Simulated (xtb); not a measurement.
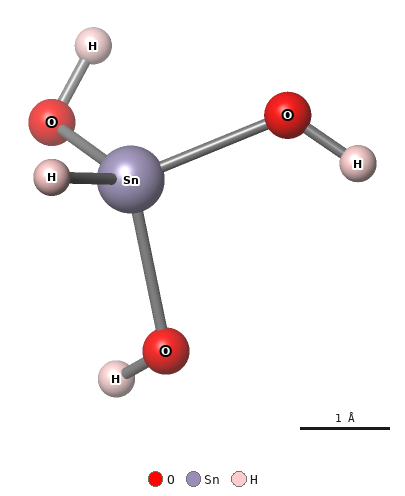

Figure 1. The starting structure (ball-and-stick view, seen at a tilt). Sticks mark near contacts.

## Run report: SnH4O3, geometry relaxation (part 1 of 2)

SnH4O3, computed with GFN2-xTB (xtb 6.7.1 later snapshot).

### The input (input.xyz)
```
8

O     -1.12268000     1.04633000    -0.97406000
Sn    -0.04737000     0.24913000     0.40359000
O      1.74601000     0.18409000    -0.47988000
O     -0.53264000    -1.57799000     0.76132000
H     -0.75786000     1.40666000    -1.78706000
H      0.15626000     1.14501000     1.69583000
H      2.14684000    -0.74357000    -0.33142000
H     -1.48023000    -1.61716000     0.45356000
```

Run on 1 thread of Arm Neoverse V2, 24 GiB of memory available, shared host.

Command:
```bash
xtb input.xyz --gfn 2 -c 0 --uhf 0 -o loose --parallel 1 > out.txt 2> xtb.err
```

### Log
```
* xtb version 6.7.1
   ID    Z sym.   atoms
    1    8 O      1, 3, 4
    2   50 Sn     2
    3    1 H      5-8

           -------------------------------------------------
          |                Calculation Setup                |
           -------------------------------------------------

          program call               : xtb input.xyz --gfn 2 -c 0 --uhf 0 -o loose --parallel 1
          coordinate file            : input.xyz
          omp threads                :                     1

           -------------------------------------------------
          |                 G F N 2 - x T B                 |
           -------------------------------------------------

      * Hamiltonian:
        H0-scaling (s, p, d)           1.850000    2.230000    2.230000
        zeta-weighting                 0.500000
      * Dispersion:
        s8                             2.700000
        a1                             0.520000
        a2                             5.000000
        s9                             5.000000
      * Repulsion:
        kExp                           1.500000    1.000000
        rExp                           1.000000
      * Coulomb:
        alpha                          2.000000
        third order                    shell-resolved
        anisotropic                    true
        a3                             3.000000
        a5                             4.000000
        cn-shift                       1.200000
        cn-exp                         4.000000
        max-rad                        5.000000

          ...................................................
          :                      SETUP                      :
          :.................................................:
          :  # basis functions                  26          :
          :  # atomic orbitals                  25          :
          :  # shells                           13          :
          :  # electrons                        26          :
          :  max. iterations                   250          :
          :  Hamiltonian                  GFN2-xTB          :
          :  restarted?                      false          :
          :  GBSA solvation                  false          :
          :  PC potential                    false          :
          :  electronic temp.          300.0000000     K    :
          :  accuracy                    1.0000000          :
          :  -> integral cutoff          0.2500000E+02      :
          :  -> integral neglect         0.1000000E-07      :
          :  -> SCF convergence          0.1000000E-05 Eh   :
          :  -> wf. convergence          0.1000000E-03 e    :
          :  Broyden damping             0.4000000          :
          :  net charge                          0          :
          :  unpaired electrons                  0          :
          ...................................................

 iter      E             dE          RMSdq      gap      omega  full diag
   1    -13.4478954 -0.134479E+02  0.112E+01    3.94       0.0  T
   2    -13.4342886  0.136068E-01  0.142E+01    8.67       1.0  T
   3    -15.9157459 -0.248146E+01  0.724E+00    6.18       1.0  T
   4    -16.2772449 -0.361499E+00  0.317E+00    5.66       1.0  T
   5    -16.3609202 -0.836753E-01  0.131E+00    4.99       1.0  T
   6    -16.3655088 -0.458859E-02  0.604E-01    5.34       1.0  T
   7    -16.3681399 -0.263115E-02  0.181E-01    5.25       1.0  T
   8    -16.3683218 -0.181939E-03  0.505E-02    5.22       1.0  T
   9    -16.3683339 -0.120587E-04  0.291E-02    5.22       1.2  T
  10    -16.3683375 -0.358158E-05  0.162E-02    5.21       2.2  T
  11    -16.3683397 -0.220509E-05  0.671E-03    5.21       5.3  T
  12    -16.3683400 -0.329733E-06  0.249E-03    5.21      14.2  T
  13    -16.3683401 -0.323666E-07  0.939E-04    5.21      37.7  T
  14    -16.3683401 -0.749686E-08  0.376E-04    5.21      94.0  T

   *** convergence criteria satisfied after 14 iterations ***

         #    Occupation            Energy/Eh            Energy/eV
      -------------------------------------------------------------
         1        2.0000           -0.8405881             -22.8736
       ...           ...                  ...                  ...
         7        2.0000           -0.5314975             -14.4628
         8        2.0000           -0.4931267             -13.4187
         9        2.0000           -0.4859187             -13.2225
        10        2.0000           -0.4705971             -12.8056
        11        2.0000           -0.4611379             -12.5482
        12        2.0000           -0.4517659             -12.2932
        13        2.0000           -0.4430941             -12.0572 (HOMO)
        14                         -0.2515041              -6.8438 (LUMO)
        15                         -0.1227050              -3.3390
        16                         -0.1025642              -2.7909
        17                         -0.0746351              -2.0309
        18                         -0.0537828              -1.4635
       ...                                ...                  ...
        25                          0.6223621              16.9353
      -------------------------------------------------------------
                  HL-Gap            0.1915900 Eh            5.2134 eV
             Fermi-level           -0.3472991 Eh           -9.4505 eV

 SCC (total)                   0 d,  0 h,  0 min,  0.003 sec
 SCC setup                      ...        0 min,  0.000 sec (  2.282%)
 Dispersion                     ...        0 min,  0.000 sec (  0.828%)
 classical contributions        ...        0 min,  0.000 sec (  0.177%)
 integral evaluation            ...        0 min,  0.000 sec ( 13.141%)
 iterations                     ...        0 min,  0.002 sec ( 60.259%)
 molecular gradient             ...        0 min,  0.001 sec ( 21.018%)
 printout                       ...        0 min,  0.000 sec (  1.945%)

         :::::::::::::::::::::::::::::::::::::::::::::::::::::
         ::                     SUMMARY                     ::
         :::::::::::::::::::::::::::::::::::::::::::::::::::::
         :: total energy             -16.316877253749 Eh    ::
         :: gradient norm              0.093343487678 Eh/a0 ::
         :: HOMO-LUMO gap              5.213428651953 eV    ::
         ::.................................................::
         :: SCC energy               -16.368336439598 Eh    ::
         :: -> isotropic ES            0.073420364937 Eh    ::
         :: -> anisotropic ES         -0.004558769997 Eh    ::
         :: -> anisotropic XC         -0.002424084130 Eh    ::
         :: -> dispersion             -0.003538625288 Eh    ::
         :: repulsion energy           0.051459185849 Eh    ::
         :: add. restraining           0.000000000000 Eh    ::
         :: total charge              -0.000000000000 e     ::
         :::::::::::::::::::::::::::::::::::::::::::::::::::::

      -----------------------------------------------------------
     |                   =====================                   |
     |                        A N C O P T                        |
     |                   =====================                   |
     |               Approximate Normal Coordinate               |
     |                Rational Function Optimizer                |
      -----------------------------------------------------------

          ...................................................
          :                      SETUP                      :
          :.................................................:
          :   optimization level             loose          :
          :   max. optcycles                   200          :
          :   ANC micro-cycles                  20          :
          :   degrees of freedom                18          :
          :.................................................:
          :   RF solver                   davidson          :
          :   write xtbopt.log                true          :
          :   linear?                        false          :
          :   energy convergence         0.5000000E-04 Eh   :
          :   grad. convergence          0.4000000E-02 Eh/α :
          :   maximum RF displ.          1.0000000          :
          :   Hlow (freq-cutoff)         0.1000000E-01      :
          :   Hmax (freq-cutoff)         5.0000000          :
          :   S6 in model hess.         20.0000000          :
          ...................................................

generating ANC from exact Hessian ...
Using Lindh-Hessian (1995)
 Shifting diagonal of input Hessian by    7.0497845200847599E-003
 Lowest  eigenvalues of input Hessian
    0.000000    0.000000    0.000000    0.000000    0.000000    0.000000
    0.010000    0.010567    0.011563    0.013951    0.015462    0.016876
    0.020393    0.025189    0.045314    0.069027    0.086389    0.218803
 Highest eigenvalues
    0.403230    0.503774    0.610104    1.073264    1.148271    1.311932

........................................................................
.............................. CYCLE    1 ..............................
........................................................................

 iter      E             dE          RMSdq      gap      omega  full diag
   1    -16.3683401 -0.163683E+02  0.130E-05    5.21       0.0  T
   2    -16.3683401  0.277112E-12  0.155E-05    5.21    2281.4  T
   3    -16.3683401 -0.714095E-12  0.113E-05    5.21    3117.7  T
     SCC iter.                  ...        0 min,  0.001 sec
     gradient                   ...        0 min,  0.001 sec
 * total energy  :   -16.3168773 Eh     change       -0.1285734E-08 Eh
   gradient norm :     0.0933446 Eh/α   predicted     0.0000000E+00 (-100.00%)
   displ. norm   :     0.3466080 α      lambda       -0.1736988E-01
   maximum displ.:     0.1808998 α      in ANC's #4, #11, #10, ...

........................................................................
.............................. CYCLE    2 ..............................
........................................................................

 iter      E             dE          RMSdq      gap      omega  full diag
   1    -16.3833243 -0.163833E+02  0.190E+00    5.25       0.0  T
   2    -16.3845659 -0.124161E-02  0.881E-01    5.35       1.0  T
   3    -16.3845931 -0.272439E-04  0.490E-01    5.34       1.0  T
   4    -16.3845932 -0.454026E-07  0.413E-02    5.34       1.0  T
   5    -16.3845878  0.541141E-05  0.287E-02    5.34       1.2  T
   6    -16.3845971 -0.930197E-05  0.156E-02    5.34       2.3  T
   7    -16.3845983 -0.120449E-05  0.253E-03    5.34      14.0  T
   8    -16.3845983 -0.998140E-08  0.645E-04    5.34      54.8  T
   9    -16.3845983 -0.614310E-09  0.239E-04    5.34     147.9  T
     SCC iter.                  ...        0 min,  0.001 sec
     gradient                   ...        0 min,  0.001 sec
 * total energy  :   -16.3274832 Eh     change       -0.1060592E-01 Eh
   gradient norm :     0.0303626 Eh/α   predicted    -0.9728327E-02 (  -8.27%)
   displ. norm   :     0.1643051 α      lambda       -0.2263708E-02
   maximum displ.:     0.1001539 α      in ANC's #7, #9, #8, ...

........................................................................
.............................. CYCLE    3 ..............................
........................................................................

 iter      E             dE          RMSdq      gap      omega  full diag
   1    -16.3913884 -0.163914E+02  0.752E-01    5.45       0.0  T
   2    -16.3913884  0.454877E-07  0.458E-01    5.45       1.0  T
   3    -16.3909059  0.482505E-03  0.197E-01    5.47       1.0  T
   4    -16.3914035 -0.497665E-03  0.356E-02    5.45       1.0  T
   5    -16.3914231 -0.195235E-04  0.134E-02    5.45       2.6  T
   6    -16.3914235 -0.429727E-06  0.144E-03    5.45      24.6  T
   7    -16.3914235  0.504983E-09  0.730E-04    5.45      48.5  T
   8    -16.3914235 -0.147374E-08  0.204E-04    5.45     173.4  T
     SCC iter.                  ...        0 min,  0.001 sec
     gradient                   ...        0 min,  0.001 sec
 * total energy  :   -16.3285724 Eh     change       -0.1089257E-02 Eh
   gradient norm :     0.0081094 Eh/α   predicted    -0.1162410E-02 (   6.72%)
   displ. norm   :     0.0575197 α      lambda       -0.1441612E-03
   maximum displ.:     0.0400145 α      in ANC's #4, #3, #5, ...

........................................................................
.............................. CYCLE    4 ..............................
........................................................................

 iter      E             dE          RMSdq      gap      omega  full diag
   1    -16.3918954 -0.163919E+02  0.120E-01    5.52       0.0  T
   2    -16.3918994 -0.404261E-05  0.727E-02    5.52       1.0  T
   3    -16.3918822  0.171910E-04  0.492E-02    5.53       1.0  T
   4    -16.3918996 -0.173797E-04  0.192E-02    5.52       1.8  T
   5    -16.3919046 -0.500719E-05  0.217E-03    5.52      16.3  T
   6    -16.3919046  0.416815E-08  0.143E-03    5.52      24.7  T
   7    -16.3919046 -0.736825E-08  0.225E-04    5.52     157.3  T
   8    -16.3919046 -0.522107E-10  0.609E-05    5.52     580.3  T
     SCC iter.                  ...        0 min,  0.001 sec
     gradient                   ...        0 min,  0.001 sec
 * total energy  :   -16.3286684 Eh     change       -0.9594068E-04 Eh
   gradient norm :     0.0032956 Eh/α   predicted    -0.7232009E-04 ( -24.62%)
   displ. norm   :     0.0583069 α      lambda       -0.6530844E-04
   maximum displ.:     0.0402385 α      in ANC's #3, #4, #6, ...

........................................................................
.............................. CYCLE    5 ..............................
........................................................................

 iter      E             dE          RMSdq      gap      omega  full diag
   1    -16.3918472 -0.163918E+02  0.136E-01    5.58       0.0  T
   2    -16.3918478 -0.525687E-06  0.852E-02    5.58       1.0  T
   3    -16.3918184  0.293621E-04  0.545E-02    5.59       1.0  T
   4    -16.3918483 -0.299271E-04  0.140E-02    5.58       2.5  T
   5    -16.3918515 -0.314282E-05  0.361E-03    5.58       9.8  T
   6    -16.3918515  0.665712E-08  0.127E-03    5.58      27.7  T
   7    -16.3918515 -0.845480E-08  0.206E-04    5.58     171.5  T
   8    -16.3918515 -0.379679E-10  0.499E-05    5.58     708.5  T
     SCC iter.                  ...        0 min,  0.001 sec
     gradient                   ...        0 min,  0.001 sec
 * total energy  :   -16.3286992 Eh     change       -0.3080413E-04 Eh
   gradient norm :     0.0027356 Eh/α   predicted    -0.3276431E-04 (   6.36%)
   displ. norm   :     0.0154882 α      lambda       -0.1123303E-04
   maximum displ.:     0.0079434 α      in ANC's #3, #7, #1, ...

   *** GEOMETRY OPTIMIZATION CONVERGED AFTER 5 ITERATIONS ***
```

The xtb run behind this (8 atoms in its input) took 0.03 s (wall time) on one thread of Arm Neoverse V2. The machine was shared, so the time is rough.
